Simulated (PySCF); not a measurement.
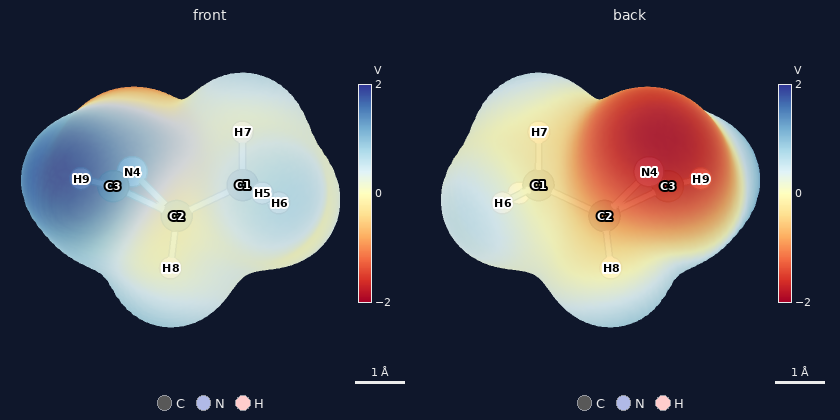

C₃H₅N. The electrostatic potential painted on the density surface at 0.002 e/bohr³, seen from the front and from behind; the colour scale runs from red (negative) to blue (positive).

Geometry: GFN2-xTB, normal-mode sample at 300 K.

Computed with PySCF, PBE0/pcSseg-1, SCF density, gas phase, non-relativistic.

```xyz
9

C    -1.0934   -0.1574   -0.0978
C     0.2571    0.5274    0.0270
C     1.5437   -0.2015    0.2069
N     1.2448    0.0585   -1.0193
H    -1.5654   -0.4485    0.8372
H    -1.7923    0.5002   -0.6564
H    -1.0475   -1.0806   -0.6847
H     0.3695    1.5733    0.3248
H     2.1569   -0.7085    0.9268
```

**Describe the electrostatic potential map.**

The most negative region (about −1.8 V) lies over N4, the most positive (about +1.7 V) over H9. N4 is a likely acceptor of a hydrogen bond.

**What dipole moment does the calculation give?**

Its dipole moment is 2.32 D.

The PBE0/pcSseg-1 NMR shielding run behind this (9 atoms in its input) needed 5.7 s on one thread of Arm Neoverse V2, with a peak memory of 0.42 GiB. The host was shared, so the time is rough.
